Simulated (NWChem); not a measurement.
Run report: C₂H₁₀NSi (charge +1), single-point calculation

System: C₂H₁₀NSi, charge +1.
Method: TPSS/6-31+G*, RKS, dispersion D3(BJ) (NWChem 7.3.0).

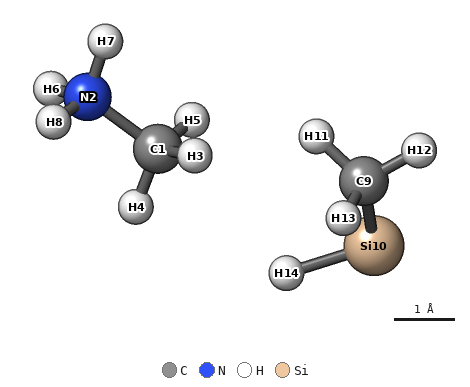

The input geometry (ball-and-stick view, seen at a tilt; atoms are numbered from 1 in the order of the input). Bond lengths as drawn: C–H 1.09 to 1.10 Å, C–N 1.50 Å, C–Si 1.89 Å, H–N 1.02 Å and H–Si 1.53 Å.

Summary:

- outcome: converged
- total energy: −426.185292 hartree
- dispersion energy: −0.010764 hartree
- hardware: 1 thread of AMD EPYC (Zen 3), 16 GiB of memory available, shared host
- wall time: 31 s
- peak memory: 0.13 GiB

Input file:
```
start calc
title "C2H10NSi"
memory 2200 mb
charge 1

geometry noautosym nocenter noautoz
   C    -0.225100    0.293000   -0.663410
   N     0.218700   -0.284600    0.644490
   H    -0.041000   -0.440800   -1.444610
   H    -1.286800    0.519400   -0.597810
   H     0.345600    1.199300   -0.851510
   H     0.065500    0.371300    1.413890
   H     1.214900   -0.515300    0.632290
   H    -0.291800   -1.142300    0.866690
   C     0.591130   -0.629770   -4.340720
   Si   -0.502280    0.899140   -4.559820
   H     1.007850   -0.644170   -3.325450
   H     1.407280   -0.693940   -5.061330
   H    -0.024930   -1.535170   -4.417370
   H    -1.423560    0.546920   -3.389030
end

basis spherical bse
   * library 6-31+G*
end

dft
   xc xtpss03 ctpss03
   mult 1
   disp vdw 4
   grid fine
   convergence energy 1e-08
   maxiter 100
   mulliken
   print low
end

task dft energy
```

Launched with:
```bash
nwchem calc.nw > calc.out
```

The program's output:
```
Northwest Computational Chemistry Package (NWChem) 7.3.0
             --------------------------------------------------------

           Job information
           ---------------

    nwchem branch   = 7.3.0
    use scalapack   = T
    input           = calc.nw
    prefix          = calc.
    data base       = ./calc.db
    status          = startup
    nproc           =        1

           Memory information
           ------------------

    heap     =     72089598 doubles =      550.0 Mbytes
    stack    =     72089595 doubles =      550.0 Mbytes
    global   =    144179200 doubles =     1100.0 Mbytes (distinct from heap & stack)
    total    =    288358393 doubles =     2200.0 Mbytes
    verify   = yes
    hardfail = no

           Directory information
           ---------------------

  0 permanent = .
  0 scratch   = .

                                NWChem Input Module
                                -------------------

                                     C2H10NSi
                                     --------

 Scaling coordinates for geometry "geometry" by  1.889725989
 (inverse scale =  0.529177249)

                             Geometry "geometry" -> ""
                             -------------------------

 Output coordinates in angstroms (scale by  1.889725989 to convert to a.u.)

  No.       Tag          Charge          X              Y              Z
 ---- ---------------- ---------- -------------- -------------- --------------
    1 C                    6.0000    -0.22510000     0.29300000    -0.66341000
    2 N                    7.0000     0.21870000    -0.28460000     0.64449000
    3 H                    1.0000    -0.04100000    -0.44080000    -1.44461000
    4 H                    1.0000    -1.28680000     0.51940000    -0.59781000
    5 H                    1.0000     0.34560000     1.19930000    -0.85151000
    6 H                    1.0000     0.06550000     0.37130000     1.41389000
    7 H                    1.0000     1.21490000    -0.51530000     0.63229000
    8 H                    1.0000    -0.29180000    -1.14230000     0.86669000
    9 C                    6.0000     0.59113000    -0.62977000    -4.34072000
   10 Si                  14.0000    -0.50228000     0.89914000    -4.55982000
   11 H                    1.0000     1.00785000    -0.64417000    -3.32545000
   12 H                    1.0000     1.40728000    -0.69394000    -5.06133000
   13 H                    1.0000    -0.02493000    -1.53517000    -4.41737000
   14 H                    1.0000    -1.42356000     0.54692000    -3.38903000

      Atomic Mass
      -----------

      C                 12.000000
      N                 14.003070
      H                  1.007825
      Si                27.976930

 Effective nuclear repulsion energy (a.u.)     150.6183556108

            Nuclear Dipole moment (a.u.)
            ----------------------------
        X                 Y               Z
 ---------------- ---------------- ----------------
    -4.4064630602    11.7926082646  -199.4134672257

            XYZ format geometry
            -------------------
    14
 geometry
 C                    -0.22510000     0.29300000    -0.66341000
 N                     0.21870000    -0.28460000     0.64449000
 H                    -0.04100000    -0.44080000    -1.44461000
 H                    -1.28680000     0.51940000    -0.59781000
 H                     0.34560000     1.19930000    -0.85151000
 H                     0.06550000     0.37130000     1.41389000
 H                     1.21490000    -0.51530000     0.63229000
 H                    -0.29180000    -1.14230000     0.86669000
 C                     0.59113000    -0.62977000    -4.34072000
 Si                   -0.50228000     0.89914000    -4.55982000
 H                     1.00785000    -0.64417000    -3.32545000
 H                     1.40728000    -0.69394000    -5.06133000
 H                    -0.02493000    -1.53517000    -4.41737000
 H                    -1.42356000     0.54692000    -3.38903000

 ==============================================================================
                                internuclear distances
 ------------------------------------------------------------------------------
       center one      |      center two      | atomic units |  angstroms
 ------------------------------------------------------------------------------
    2 N                |   1 C                |     2.82903  |     1.49706
    3 H                |   1 C                |     2.05505  |     1.08749
    4 H                |   1 C                |     2.05517  |     1.08755
    5 H                |   1 C                |     2.05491  |     1.08741
    6 H                |   2 N                |     1.93238  |     1.02257
    7 H                |   2 N                |     1.93250  |     1.02264
    8 H                |   2 N                |     1.93236  |     1.02256
   10 Si               |   9 C                |     3.57609  |     1.89238
   11 H                |   9 C                |     2.07409  |     1.09756
   12 H                |   9 C                |     2.06101  |     1.09064
   13 H                |   9 C                |     2.07453  |     1.09780
   14 H                |  10 Si               |     2.89293  |     1.53087
 ------------------------------------------------------------------------------
                         number of included internuclear distances:         12
 ==============================================================================

 ==============================================================================
                                 internuclear angles
 ------------------------------------------------------------------------------
        center 1       |       center 2       |       center 3       |  degrees
 ------------------------------------------------------------------------------
    2 N                |   1 C                |   3 H                |   108.49
    2 N                |   1 C                |   4 H                |   108.48
    2 N                |   1 C                |   5 H                |   108.49
    3 H                |   1 C                |   4 H                |   110.43
    3 H                |   1 C                |   5 H                |   110.44
    4 H                |   1 C                |   5 H                |   110.44
    1 C                |   2 N                |   6 H                |   111.44
    1 C                |   2 N                |   7 H                |   111.43
    1 C                |   2 N                |   8 H                |   111.44
    6 H                |   2 N                |   7 H                |   107.43
    6 H                |   2 N                |   8 H                |   107.44
    7 H                |   2 N                |   8 H                |   107.44
   10 Si               |   9 C                |  11 H                |   109.70
   10 Si               |   9 C                |  12 H                |   113.79
   10 Si               |   9 C                |  13 H                |   109.51
   11 H                |   9 C                |  12 H                |   109.04
   11 H                |   9 C                |  13 H                |   105.48
   12 H                |   9 C                |  13 H                |   108.98
    9 C                |  10 Si               |  14 H                |    94.20
 ------------------------------------------------------------------------------
                            number of included internuclear angles:         19
 ==============================================================================

 Summary of "ao basis" -> "" (spherical)
 ------------------------------------------------------------------------------
       Tag                 Description            Shells   Functions and Types
 ---------------- ------------------------------  ------  ---------------------
 *                          6-31+G*                   on all atoms

                                 NWChem DFT Module
                                 -----------------

                                     C2H10NSi

                      Basis "ao basis" -> "ao basis" (spherical)
                      -----
  [basis functions not shown]

 Summary of "ao basis" -> "ao basis" (spherical)
 ------------------------------------------------------------------------------
       Tag                 Description            Shells   Functions and Types
 ---------------- ------------------------------  ------  ---------------------
 C                          6-31+G*                  8       18   4s3p1d
 N                          6-31+G*                  8       18   4s3p1d
 H                          6-31+G*                  2        2   2s
 Si                         6-31+G*                 10       22   5s4p1d

  Caching 1-el integrals
   Time after variat. SCF:      0.5

     ---------------------------------------------
      Total Density - Mulliken Population Analysis
     ---------------------------------------------

    Atom       Charge   Shell Charges
 -----------   ------   -------------------------------------------------------
    1 C    6     6.67   2.00  0.75  2.11  0.67  1.04  0.01  0.04  0.04
    2 N    7     8.05   2.00  0.81  2.64  0.84  1.57  0.14  0.03  0.03
    3 H    1     0.71   0.47  0.25
    4 H    1     0.66   0.46  0.20
    5 H    1     0.67   0.46  0.21
    6 H    1     0.42   0.38  0.03
    7 H    1     0.42   0.39  0.04
    8 H    1     0.42   0.39  0.04
    9 C    6     7.42   2.00  0.78  2.36  0.74  1.42  0.07  0.02  0.02
   10 Si  14    13.56   2.00  2.00  5.99  1.38  1.40  0.49  0.19  0.01  0.01  0.09
   11 H    1     0.66   0.44  0.22
   12 H    1     0.62   0.44  0.18
   13 H    1     0.61   0.43  0.18
   14 H    1     1.11   0.48  0.63
   Time prior to 1st pass:      0.5

           Memory utilization after 1st SCF pass:
           Heap Space remaining (MW):       35.35            35347358
          Stack Space remaining (MW):       72.09            72088708

   convergence    iter        energy       DeltaE   RMS-Dens  Diis-err    time
 ---------------- ----- ----------------- --------- --------- ---------  ------
 d= 0,ls=0.0,diis     1   -426.0918752476 -5.77D+02  1.54D-02  8.05D-01     3.8
 d= 0,ls=0.0,diis     2   -426.0863048366  5.57D-03  1.01D-02  6.53D-01     6.4
 d= 0,ls=0.0,diis     3   -426.1722689550 -8.60D-02  3.08D-03  8.87D-02     9.5
 d= 0,ls=0.0,diis     4   -426.1848168132 -1.25D-02  8.44D-04  2.65D-03    12.5
 d= 0,ls=0.0,diis     5   -426.1852690548 -4.52D-04  1.12D-04  1.63D-04    15.5
  Resetting Diis
 d= 0,ls=0.0,diis     6   -426.1852900142 -2.10D-05  4.86D-05  1.45D-05    18.4
 d= 0,ls=0.0,diis     7   -426.1852923510 -2.34D-06  1.23D-05  4.31D-07    21.3
 d= 0,ls=0.0,diis     8   -426.1852923261  2.49D-08  6.64D-06  6.66D-07    24.2
 d= 0,ls=0.0,diis     9   -426.1852924075 -8.14D-08  1.14D-06  1.31D-08    27.0
 d= 0,ls=0.0,diis    10   -426.1852924091 -1.63D-09  3.41D-07  4.56D-10    30.0

         Total DFT energy =     -426.185292409143
      One electron energy =     -874.702074002042
           Coulomb energy =      340.064233971352
    Exchange-Corr. energy =      -42.155044225257
 Nuclear repulsion energy =      150.618355610754

    Dispersion correction =       -0.010763763949

 Numeric. integr. density =       42.000002128611

     Total iterative time =     29.5s

     ---------------------------------------------
      Total Density - Mulliken Population Analysis
     ---------------------------------------------

    Atom       Charge   Shell Charges
 -----------   ------   -------------------------------------------------------
    1 C    6     6.50   2.00  0.67  2.10  0.71  0.89  0.04  0.04  0.04
    2 N    7     7.91   2.00  0.78  2.58  0.92  1.47  0.11  0.01  0.04
    3 H    1     0.72   0.53  0.20
    4 H    1     0.71   0.53  0.18
    5 H    1     0.72   0.53  0.19
    6 H    1     0.50   0.49  0.01
    7 H    1     0.50   0.49  0.01
    8 H    1     0.50   0.49  0.01
    9 C    6     6.80   2.00  0.66  2.11  0.76  1.23  0.00  0.02  0.02
   10 Si  14    13.64   2.00  2.00  5.96  1.19  1.43  0.70  0.19  0.08  0.01  0.09
   11 H    1     0.83   0.53  0.30
   12 H    1     0.74   0.53  0.22
   13 H    1     0.75   0.52  0.23
   14 H    1     1.18   0.51  0.67

     -------------------------------------------
      Total Density - Lowdin Population Analysis
     -------------------------------------------

    Atom       Charge   Shell Charges
 -----------   ------   -------------------------------------------------------
    1 C    6     6.39   1.99  0.55  1.91  0.40  1.23  0.07  0.16  0.08
    2 N    7     7.39   1.99  0.69  2.38  0.48  1.49  0.09  0.20  0.07
    3 H    1     0.77   0.48  0.29
    4 H    1     0.77   0.48  0.29
    5 H    1     0.78   0.49  0.29
    6 H    1     0.65   0.45  0.20
    7 H    1     0.65   0.45  0.20
    8 H    1     0.65   0.45  0.20
    9 C    6     6.87   1.99  0.57  1.92  0.45  1.52  0.11  0.26  0.05
   10 Si  14    13.64   2.00  1.99  5.87  0.91  1.35  0.49  0.63  0.15  0.13  0.12
   11 H    1     0.82   0.48  0.34
   12 H    1     0.80   0.48  0.32
   13 H    1     0.79   0.47  0.32
   14 H    1     1.04   0.51  0.53

 Task  times  cpu:       30.0s     wall:       30.0s
 Total times  cpu:       30.0s     wall:       30.0s
```
